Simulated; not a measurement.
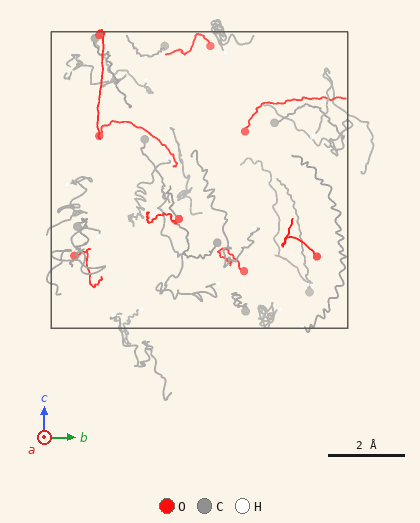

First-principles dynamics of a periodic cell with 8 H2CO at 0.817 g/cm³, 300 fs long. It starts from the last geometry of an earlier run, with fresh velocities. Lines trace each atom's path, in the colour of its element; spheres stand at the starting positions. Seen along the a axis in the simulation cell.

Theory: DFT LDA, scalar-relativistic, plane waves, PAW. Set-up: plane-wave cutoff 420 eV; k-point mesh 1 × 1 × 1; Fermi-Dirac smearing 0.02 eV; low-accuracy preset; constant energy (NVE); velocities drawn for 700 K; time step 0.75 fs; H given the mass 2.014 u.

Question: Describe the motion.

Answer: In the second half of the run the atoms are, in the root-mean-square, this far from where they began (common drift taken out): H 2.18 Å, C 1.61 Å, O 1.57 Å. The molecules turn and drift from their places. The total energy stays between −0.18 and 0.22 meV per atom of its start. A straight-line fit has a slope that amounts to +0.016 meV per atom over 300 fs (under 0.1 % of the mean kinetic energy), and the ripple about it is 0.9 % of the kinetic energy's fluctuation. With a drift under 2 % and a ripple under 7 %, the integration is accurate.

Limits of the set-up: the program's low-accuracy preset was used; masses were changed (H 2.014 u), which shifts the vibrations; the periodic images lie only 7.9 Å apart, so the values are limited by the cell's size.

The run took 8.9 min on 1 thread of Arm Neoverse V2 (shared host), peak memory 0.41 GiB.
